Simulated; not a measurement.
**CoO: density, localisation and related maps**

The calculation's input:

```
crystal:
  lattice:
    - [0.0, 2.34364184, 2.34364184]
    - [2.34364184, 0.0, 2.34364184]
    - [2.34364184, 2.34364184, 0.0]
  atoms:
    - { symbol: Co, position: [0.0, 0.0, 0.0], spin: 2.0 }
    - { symbol: O, position: [0.25, 0.25, 0.25] }
hamiltonian:
  xc: pbe
  pseudopotentials: { kind: paw }
magnetization:
  spin_polarized: true
kpoints:
  mp_grid: { grid: [10, 10, 10] }
scf:
  occupations: { method: gaussian, width: 0.022 }
output:
  forces: true
  stress: true
  eigenvalues: true
  write_density: true
  write_potential: true
  elf: true
  volumetric_format: npy
```

Command:

```sh
dft run input.yaml --threads 2 --pin off --max-ram 5632MiB --backend cpu --events-out ev --progress --plain --runs-dir out
```

Below, planes, directions and counts refer to the conventional cell (a = 4.69 Å, b = 4.69 Å, c = 4.69 Å, α = 90.00°, β = 90.00°, γ = 90.00°).

Space group F-43m; a generated structure, not necessarily the stable one; built by placing these elements on a known structure type; computed pressure about −12 GPa in this cell; spin-polarised.

Theory: Kohn-Sham DFT of a periodic cell, PBE, built-in PAW.

The density is the valence pseudo-density of a PAW calculation; it isn't the true density close to the nuclei.

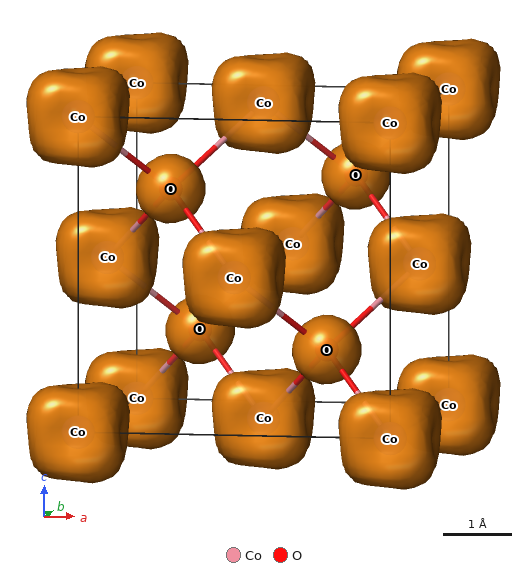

Figure 1. Isosurface of the magnetisation density (up minus down) at +0.2 e/Å³ (orange), seen slightly off an axis. Sticks mark near contacts.

Q: Where is the spin, and how is it ordered?

A: The spin density sits on Co: +2.4 μB (×4) in one cell of 8 atoms, with smaller moments on O (up to +0.34 μB): parallel moments, as they must be, since the calculation's own cell holds one magnetic site. The cell of the calculation (2 atoms) carries 3.0 μB of net spin moment.

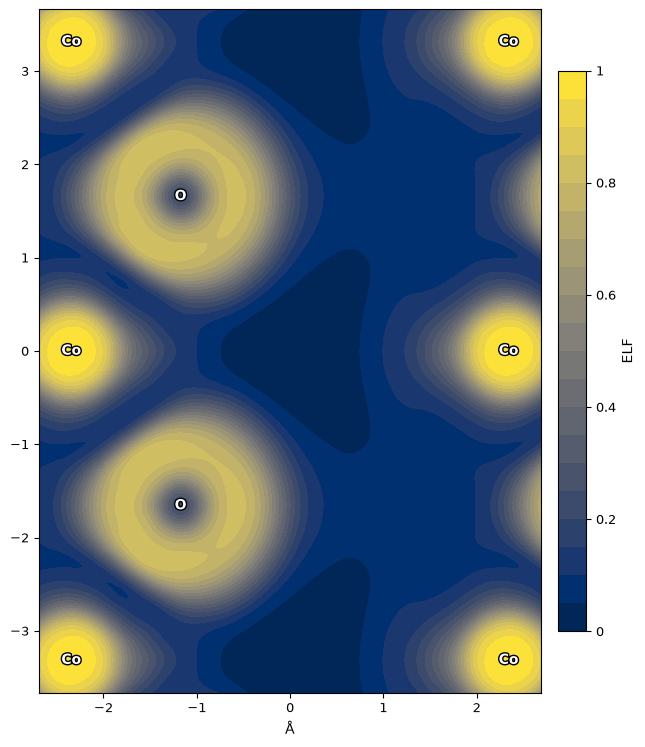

Figure 2. Electron localisation function on the (110) plane of the conventional cell.

Q: Read the bonding off the picture.

A:
- Atoms in the plane: Co and O.
- Co–O (2.03 Å): the ELF peaks at about 0.85 in the valence shell of O, 0.6 Å from its nucleus, and is about 0.15 at the midpoint (no localised pair shows between them).
- The features right at Co lie inside the PAW spheres, where the map follows smoothed inner orbitals and isn't to be read closely.

Run time: the PBE single point behind this (2 atoms in its input) took 5.7 s (wall time) on 2 threads of Intel Xeon at 2.7 GHz, with a peak memory of 0.36 GiB. The host was shared, so the time is rough. The program was a development build.
